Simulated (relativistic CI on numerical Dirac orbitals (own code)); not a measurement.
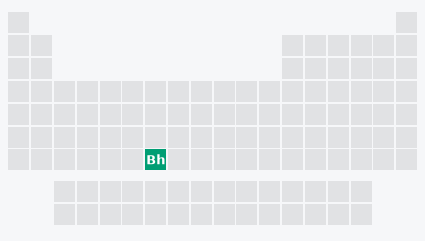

The place of bohrium in the periodic table.

# Relativistic CI calculation for Bh

- system: Bh.
- method: Dirac-Coulomb-Breit CI, KLI orbitals optimised for each configuration, model QED (radiative potential, 1s self-energy scaled to tabulated hydrogen-like ionisation energies), numerical settings as typed (relativistic CI on numerical Dirac orbitals, in-house)

### Input file
```
atom Bh  Z=107  charge=0  electrons=107
nucleus A=270  rms_radius_fm=5.9733
hamiltonian dirac-coulomb  breit=on  qed=on  c_scale=1
orbitals kli  potential=per-configuration
slater_scale 1
correlation none
mixing on
grid step=0.0125 r_max=393.8
scf mixing=0.4 start=green max_iterations=100 tolerance=2e-08 node_fill=0.05
configurations
  [Rn] 5f14 7s3
  [Rn] 5f14 6d6 7s
  [Rn] 5f14 6d7
  [Rn] 5f14 6d4 7s2 7p
  [Rn] 5f14 6d4 7s2 8s
end
```

Hardware: 1 CPU thread, shared host.

Launched within a batch (the task file carries these settings):
```bash
python <driver script> task.json out
```

The program writes its results to a structured record and prints no log; tables and figures of this report are taken from that record.

### Outcome

| quantity | value |
| --- | --- |
| outcome | refused by the program |

### Diagnosis

This input holds a deliberate fault: configuration. The program refused the input; the driver noted: configuration [Rn] 5f14 7s3: a shell holds more than 4l+2 electrons.
